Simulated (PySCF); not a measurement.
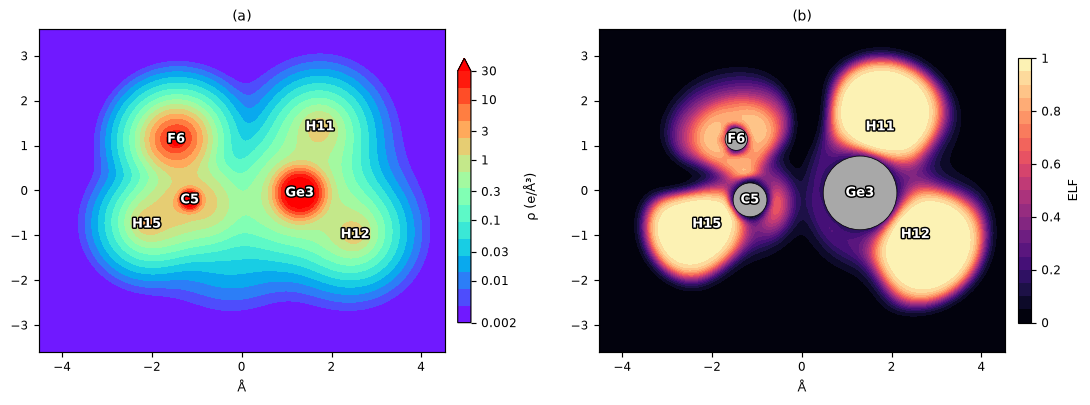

C$_{4}$H$_{9}$FGe. (a) total electron density; (b) electron localisation function on the plane of atoms F6, C5 and H15. Grey discs cover the atomic cores in the ELF map.

Geometry: PBE0-D3(BJ)/def2-SVP.

The calculation used B3LYP/def2-SVPD, SCF density, gas phase in PySCF 2.14.0.

| atom | x (Å) | y (Å) | z (Å) |
| --- | --- | --- | --- |
| C | 1.9199 | 0.3623 | 0.2908 |
| C | 0.5740 | 0.1753 | -0.3709 |
| Ge | -1.0902 | 1.1866 | 0.0586 |
| C | -1.6575 | -0.6813 | -0.2937 |
| C | -0.2085 | -1.1048 | -0.0256 |
| F | -0.0770 | -1.3404 | 1.3347 |
| H | 2.6406 | -0.4077 | -0.0350 |
| H | 2.3513 | 1.3445 | 0.0467 |
| H | 1.8329 | 0.2898 | 1.3841 |
| H | 0.6605 | 0.2229 | -1.4708 |
| H | -1.2363 | 1.6553 | 1.5161 |
| H | -1.5539 | 2.2986 | -0.9036 |
| H | -1.9306 | -0.8136 | -1.3510 |
| H | -2.3918 | -1.1924 | 0.3427 |
| H | 0.1342 | -2.0232 | -0.5384 |

Question: Describe what can be read from this map.

Answer: The plane passes through Ge, C, F and H nuclei. C–F (1.39 Å): ρ is about 2 e/Å³ halfway, with its minimum of 1.6 e/Å³ about 0.5 Å from C; the ELF peaks at about 0.85 between the atoms (a shared but strongly polarised pair). C–H (1.11 Å): ρ is about 2 e/Å³ halfway; the ELF climbs to about 1 towards the hydrogen, as it does in any bond to H: a covalent bond by its length. Ge–H (1.54 Å): ρ at the midpoint is about 1 e/Å³; the ELF climbs to about 1 towards the hydrogen. The ELF also peaks beside F6, away from the bonds: lone-pair regions.

Run time: the TDDFT B3LYP/def2-SVPD run behind this (15 atoms in its input) needed 2.2 min of wall time on one thread of Arm Neoverse V2, with a peak memory of 1 GiB. The host was shared with other jobs, which can slow a run.
